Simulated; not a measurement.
## Geometry relaxation, with input and output: Mo16H (part 2 of 2)

Mo16H (defect cell, 17 atoms in the cell); DFT PBE, scalar-relativistic, plane waves, PAW, no spin polarisation; cutoff 420 eV, 2×2×2 k-mesh, Fermi–Dirac smearing of 0.15 eV. It belongs to a series of runs on one base structure; here: start relaxed.

Geometry of the input (Å; fractional positions):
```
6.3000  0.0000  0.0000
0.0000  6.3000  0.0000
0.0000  0.0000  6.3000
Mo 0.0000  0.0000  0.0000
Mo 0.5000  0.0000  0.0000
Mo 0.0000  0.5000  0.0000
Mo 0.0000  0.0000  0.5000
Mo 0.2500  0.2500  0.2500
Mo 0.5000  0.5000  0.0000
Mo 0.5000  0.0000  0.5000
Mo 0.7500  0.2500  0.2500
Mo 0.0000  0.5000  0.5000
Mo 0.2500  0.7500  0.2500
Mo 0.2500  0.2500  0.7500
Mo 0.5000  0.5000  0.5000
Mo 0.7500  0.7500  0.2500
Mo 0.7500  0.2500  0.7500
Mo 0.2500  0.7500  0.7500
Mo 0.7500  0.7500  0.7500
H  -0.0088  0.7481  0.8674
```

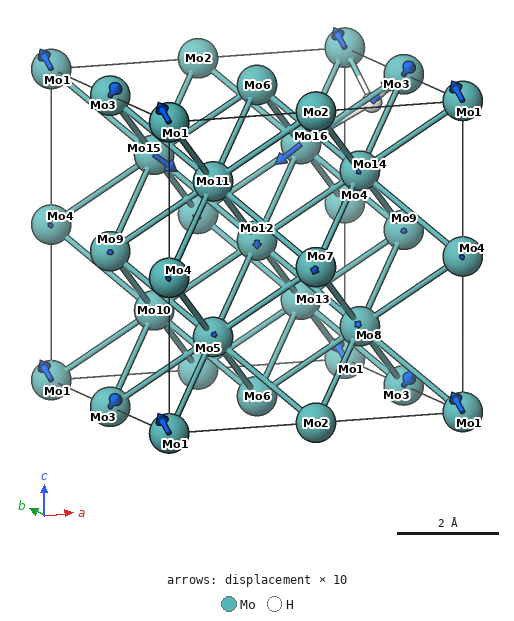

The starting structure with the displacements as blue arrows, magnified 10 times (ball-and-stick view of the cell of the calculation, seen slightly off an axis). The energy falls by 16.0 meV per atom in 4 geometry steps. Largest force component: 2.2 eV/Å at the start, 0.022 eV/Å at the end. The line search rejected the trial step at point 1 (counted from 0) and went back. The atom that moves furthest is Mo16 (0.070 Å). Largest moves by element: Mo 0.070 Å, H 0.069 Å. The cell stays as it was. Among the contacts that change: Mo16–H17 1.690 → 1.825 Å, Mo1–Mo15 2.728 → 2.832 Å, Mo3–H17 1.773 → 1.826 Å, Mo12–Mo15 2.728 → 2.690 Å. Among the angles that change: Mo15–H17–Mo16 129.6° → 126.4°, Mo1–H17–Mo15 99.1° → 101.7°, Mo1–H17–Mo3 124.0° → 126.3°. (Atoms are counted from 1 in the order of the input.)

```
SCF converged after 6 iterations
Free energy (F): -79313.036888 eV
Harris-Foulkes:  -79313.036888 eV  (|F-HF|=1.46e-11)
Internal energy: -79312.558883 eV  (E = F + TS)
E sigma→0 (E₀):  -79312.797886 eV
Entropy (-TS):   -0.478005 eV (-28.118 meV/atom)
Fermi energy:    21.166287 eV
--- Per-component energies (eV) ---
  E_band       = -846.977181
  E_kinetic    = 7081.231890
  E_local      = -12515.796564  (includes V_loc(G=0)·N_el)
  E_nonlocal   = 2285.529239
  E_hartree    = 4145.218386
  E_xc         = -2950.647778
  E_vxc        = -3683.718989  (∫ρ·V_xc dr)
  E_paw        = -51221.346518  (= ΣΔE_a)
  E_vpaw       = -2304.658870  (= ΣTr[D̂ρ^β])
  E_aug_tail   = -0.000662  (compensation charges beyond the density's cutoff)
  E_ewald      = -26136.746876
  E_smearing   = -0.478005  (= −TS)
  E_closure    = 0.000000  (closes the sum)
  Σ components = -79313.036888   (vs F -79313.036888, Δ=0.00e0)
--- Forces (eV/Å), atoms counted from 1 ---
  atom   1  Mo    -0.00012849    -0.00385420     0.02011792
  atom   2  Mo    -0.00098968    -0.00092844     0.01310483
  atom   3  Mo    -0.00009518     0.00496166     0.01965161
  atom   4  Mo     0.00002161    -0.00180469     0.02034256
  atom   5  Mo     0.00119159     0.00020240    -0.00709764
  atom   6  Mo    -0.00091005     0.00100338     0.01273405
  atom   7  Mo     0.00058386    -0.00037812     0.00682269
  atom   8  Mo    -0.00435668     0.00000829    -0.00735564
  atom   9  Mo    -0.00004829     0.00180093     0.02037263
  atom  10  Mo    -0.00503313    -0.00012677    -0.02009522
  atom  11  Mo     0.00213382    -0.00026834    -0.01339642
  atom  12  Mo     0.00033932    -0.00007654     0.00687608
  atom  13  Mo     0.00471553    -0.00021111    -0.02086966
  atom  14  Mo    -0.00232230    -0.00014761    -0.01174064
  atom  15  Mo    -0.00522615    -0.00002161    -0.02247268
  atom  16  Mo     0.00734579    -0.00001071    -0.01956987
  atom  17  H      0.00277839    -0.00014842     0.00257553
  max |Σ_I F_I| component: 1.26e-7 eV/Å
--- Relaxed structure (5 steps of the walk, 4 accepted, 0 SCFs on fresh bases) ---
  F+E_penalty+E_count = -79313.03688804 eV   max|allowed force component| = 2.247e-2 eV/Å
  atoms:
    - { symbol: Mo, position: [-0.0005012852847087282, 0.00844439596117213, 0.005248959441588387] }
    - { symbol: Mo, position: [0.49950683780037414, 0.0008840524336131727, -6.578170572431209e-5] }
    - { symbol: Mo, position: [-0.0005018215851622725, 0.4913165023486532, 0.005256159506184658] }
    - { symbol: Mo, position: [-0.0005093641088803516, 0.0010928059584296584, 0.4990639289898143] }
    - { symbol: Mo, position: [0.25089214131219606, 0.24988592249414776, 0.25186604188626005] }
    - { symbol: Mo, position: [0.49950598849616695, 0.4988939564491823, -6.04142001228167e-5] }
    - { symbol: Mo, position: [0.4994738940526475, 0.0013065712633134967, 0.49725850250711423] }
    - { symbol: Mo, position: [0.7481473374962456, 0.24988836887880847, 0.2518634665150871] }
    - { symbol: Mo, position: [-0.0005075712376453813, 0.49868606832185486, 0.49906461917004885] }
    - { symbol: Mo, position: [0.25073449375033013, 0.7498898666570085, 0.250060457325059] }
    - { symbol: Mo, position: [0.25044489099368505, 0.24989256494593717, 0.7491995520859689] }
    - { symbol: Mo, position: [0.49947704915456614, 0.4984799991192399, 0.49725848614706547] }
    - { symbol: Mo, position: [0.7482509480660844, 0.7498917565576106, 0.2500549844871403] }
    - { symbol: Mo, position: [0.7485429211442385, 0.24989113411280478, 0.7491738890945103] }
    - { symbol: Mo, position: [0.2580740737789955, 0.7498901126956969, 0.7439040761919236] }
    - { symbol: Mo, position: [0.7408136859508111, 0.7498898384224352, 0.743834966060246] }
    - { symbol: H, position: [-0.0006327197799437838, 0.7498804833800925, 0.8744034064978363] }
```

Trajectory as extended XYZ (Å, eV, eV/Å), 5 frames, from step=1 to step=5:
```
17
Lattice="6.3000 0.0000 0.0000 0.0000 6.3000 0.0000 0.0000 0.0000 6.3000" Properties=species:S:1:pos:R:3:forces:R:3 step=1 energy=-79312.76513
Mo    0.0000    0.0000    0.0000    0.0345   1.4087   0.7839
Mo    3.1500    0.0000    0.0000   -0.0142   0.1049   0.0752
Mo    0.0000    3.1500    0.0000    0.0379  -1.5296   0.8557
Mo    0.0000    0.0000    3.1500    0.0091   0.2361  -0.2922
Mo    1.5750    1.5750    1.5750    0.0383  -0.0053   0.1023
Mo    3.1500    3.1500    0.0000   -0.0143  -0.1053   0.0784
Mo    3.1500    0.0000    3.1500   -0.0258   0.0436  -0.1112
Mo    4.7250    1.5750    1.5750   -0.0008  -0.0046   0.0874
Mo    0.0000    3.1500    3.1500    0.0095  -0.2399  -0.2998
Mo    1.5750    4.7250    1.5750    0.2016   0.0017   0.2464
Mo    1.5750    1.5750    4.7250    0.0975  -0.0032  -0.0645
Mo    3.1500    3.1500    3.1500   -0.0251  -0.0358  -0.1080
Mo    4.7250    4.7250    1.5750   -0.2186   0.0021   0.2778
Mo    4.7250    1.5750    4.7250   -0.1001  -0.0033  -0.0788
Mo    1.5750    4.7250    4.7250    1.4574   0.0088  -0.7400
Mo    4.7250    4.7250    4.7250   -2.2237   0.0141  -1.1440
H    -0.0554    4.7131    5.4645    0.7367   0.1070   0.3312
17
Lattice="6.3000 0.0000 0.0000 0.0000 6.3000 0.0000 0.0000 0.0000 6.3000" Properties=species:S:1:pos:R:3:forces:R:3 step=2 energy=-79312.75460 accepted=F
Mo    0.0019    0.1072    0.0565   -0.0505  -1.4439  -0.6357
Mo    3.1478    0.0262    0.0212    0.0430  -0.3670  -0.2931
Mo    0.0020    3.0413    0.0581   -0.0509   1.4104  -0.6355
Mo    0.0012    0.0251    3.1178   -0.0454  -0.4616   0.6803
Mo    1.5990    1.5736    1.6064   -0.2215   0.0156  -0.3753
Mo    3.1478    3.1233    0.0219    0.0434   0.3663  -0.2987
Mo    3.1437    0.0260    3.1132    0.0741  -0.2673   0.4161
Mo    4.7045    1.5737    1.6051    0.1631   0.0142  -0.3588
Mo    0.0012    3.1238    3.1164   -0.0455   0.4646   0.7013
Mo    1.5958    4.7252    1.5983   -0.3991  -0.0092  -0.5621
Mo    1.5971    1.5745    4.7042   -0.3304   0.0097   0.2495
Mo    3.1439    3.1248    3.1135    0.0725   0.2550   0.4129
Mo    4.6989    4.7253    1.6040    0.4139  -0.0094  -0.6423
Mo    4.6999    1.5745    4.7007    0.3298   0.0105   0.2740
Mo    1.6832    4.7255    4.6731   -1.4695  -0.0116   0.5085
Mo    4.6119    4.7256    4.6680    1.2556  -0.0121   0.4561
H    -0.0354    4.7173    5.4861    0.2174   0.0357   0.1027
17
Lattice="6.3000 0.0000 0.0000 0.0000 6.3000 0.0000 0.0000 0.0000 6.3000" Properties=species:S:1:pos:R:3:forces:R:3 step=3 energy=-79313.02519
Mo    0.0004    0.0475    0.0251   -0.0130   0.0920   0.1231
Mo    3.1481    0.0070    0.0048    0.0101  -0.0150  -0.0224
Mo    0.0005    3.1012    0.0257   -0.0126  -0.1353   0.1441
Mo   -0.0017    0.0065    3.1425    0.0028   0.0127   0.0207
Mo    1.5819    1.5744    1.5866   -0.0015   0.0005  -0.0154
Mo    3.1481    3.1423    0.0048    0.0102   0.0152  -0.0199
Mo    3.1475    0.0083    3.1355    0.0024  -0.0142   0.0170
Mo    4.7186    1.5745    1.5842   -0.0134  -0.0002   0.0079
Mo   -0.0017    3.1426    3.1426    0.0027  -0.0123   0.0206
Mo    1.5793    4.7246    1.5799    0.0196   0.0008  -0.0217
Mo    1.5807    1.5745    4.7186   -0.0181   0.0027   0.0206
Mo    3.1476    3.1417    3.1360    0.0019   0.0109   0.0116
Mo    4.7169    4.7246    1.5800   -0.0181   0.0008  -0.0184
Mo    4.7164    1.5746    4.7184    0.0192   0.0028   0.0101
Mo    1.6233    4.7251    4.6990    0.0830  -0.0035  -0.1372
Mo    4.6719    4.7252    4.6975   -0.3664  -0.0029  -0.2761
H    -0.0332    4.7183    5.4832    0.2912   0.0453   0.1355
17
Lattice="6.3000 0.0000 0.0000 0.0000 6.3000 0.0000 0.0000 0.0000 6.3000" Properties=species:S:1:pos:R:3:forces:R:3 step=4 energy=-79313.03689
Mo   -0.0032    0.0532    0.0331   -0.0001  -0.0039   0.0201
Mo    3.1469    0.0056   -0.0004   -0.0010  -0.0009   0.0131
Mo   -0.0032    3.0953    0.0331   -0.0001   0.0050   0.0197
Mo   -0.0032    0.0069    3.1441    0.0000  -0.0018   0.0203
Mo    1.5806    1.5743    1.5868    0.0012   0.0002  -0.0071
Mo    3.1469    3.1430   -0.0004   -0.0009   0.0010   0.0127
Mo    3.1467    0.0082    3.1327    0.0006  -0.0004   0.0068
Mo    4.7133    1.5743    1.5867   -0.0043   0.0000  -0.0074
Mo   -0.0032    3.1417    3.1441    0.0000   0.0018   0.0204
Mo    1.5796    4.7243    1.5754   -0.0050  -0.0001  -0.0201
Mo    1.5778    1.5743    4.7200    0.0021  -0.0003  -0.0134
Mo    3.1467    3.1404    3.1327    0.0003  -0.0001   0.0069
Mo    4.7140    4.7243    1.5753    0.0047  -0.0002  -0.0209
Mo    4.7158    1.5743    4.7198   -0.0023  -0.0001  -0.0117
Mo    1.6259    4.7243    4.6866   -0.0052   0.0000  -0.0225
Mo    4.6671    4.7243    4.6862    0.0073   0.0000  -0.0196
H    -0.0040    4.7242    5.5087    0.0028  -0.0002   0.0026
17
Lattice="6.3000 0.0000 0.0000 0.0000 6.3000 0.0000 0.0000 0.0000 6.3000" Properties=species:S:1:pos:R:3:forces:R:3 step=5 energy=-79313.03689
Mo   -0.0032    0.0532    0.0331   -0.0001  -0.0039   0.0201
Mo    3.1469    0.0056   -0.0004   -0.0010  -0.0009   0.0131
Mo   -0.0032    3.0953    0.0331   -0.0001   0.0050   0.0197
Mo   -0.0032    0.0069    3.1441    0.0000  -0.0018   0.0203
Mo    1.5806    1.5743    1.5868    0.0012   0.0002  -0.0071
Mo    3.1469    3.1430   -0.0004   -0.0009   0.0010   0.0127
Mo    3.1467    0.0082    3.1327    0.0006  -0.0004   0.0068
Mo    4.7133    1.5743    1.5867   -0.0044   0.0000  -0.0074
Mo   -0.0032    3.1417    3.1441    0.0000   0.0018   0.0204
Mo    1.5796    4.7243    1.5754   -0.0050  -0.0001  -0.0201
Mo    1.5778    1.5743    4.7200    0.0021  -0.0003  -0.0134
Mo    3.1467    3.1404    3.1327    0.0003  -0.0001   0.0069
Mo    4.7140    4.7243    1.5753    0.0047  -0.0002  -0.0209
Mo    4.7158    1.5743    4.7198   -0.0023  -0.0001  -0.0117
Mo    1.6259    4.7243    4.6866   -0.0052   0.0000  -0.0225
Mo    4.6671    4.7243    4.6862    0.0073   0.0000  -0.0196
H    -0.0040    4.7242    5.5087    0.0028  -0.0001   0.0026
```

Results in brief:

- outcome: converged
- electrons treated: 225
- free energy: −79313.0369 eV
- Fermi energy: 21.166 eV
- final volume: 250.05 Å³
- largest force (length of the vector) at the end: 0.023 eV/Å
- wall time: 26 s (CPU time 49 s)
- peak memory: 0.81 GiB

The input asks for low accuracy. The k-point mesh may be coarse for a cell of this size, so the results may not be converged.

Hardware: 2 threads of AMD EPYC 7B13 (Zen 3). The host was shared, and the program was a development build.
